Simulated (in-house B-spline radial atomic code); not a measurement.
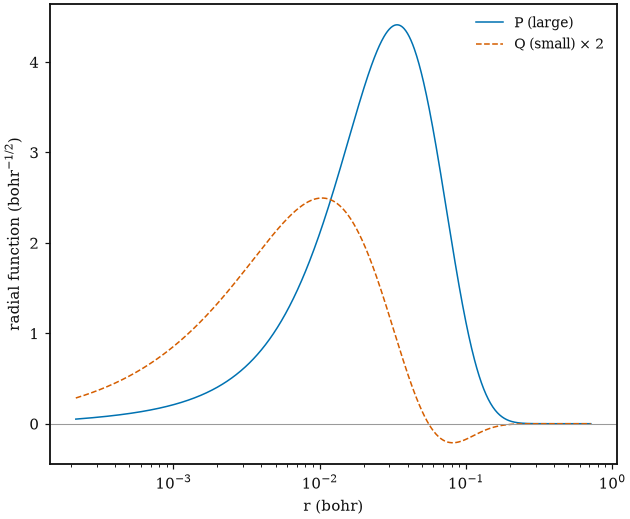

System: Np⁸⁶⁺ (Z = 93, 7 electrons), configuration [He] 2s1 2p3 4f1 (open shells shared over both j by 2j + 1). Level of theory: Dirac-Hartree-Fock, average of configuration, Fermi nucleus, basis-set limit. Computed with an in-house B-spline radial code.

```
Z = 93
electrons = 7.0
configuration = [He] 2s1 2p3 4f1
hamiltonian = dirac
method = hf
spin_polarised = False
nucleus = fermi
rms_radius = 5.743554869145866
mass_number = 237
atomic_mass = 237.04817164
speed_of_light = 137.035999084
```

The plot shows the large and small radial components of the 2p1/2 spinor.

Question: What does the plot show?

Answer: The spinor has κ = 1: the large component has l = 1 and 0 radial nodes, the small one has l = 0. The small component carries 3.2 % of the norm; ⟨r⟩ = 0.0435 bohr and the eigenvalue is −31.89 keV.

Timing: the run behind this took 0.32 s of wall time on one thread (processor not recorded).
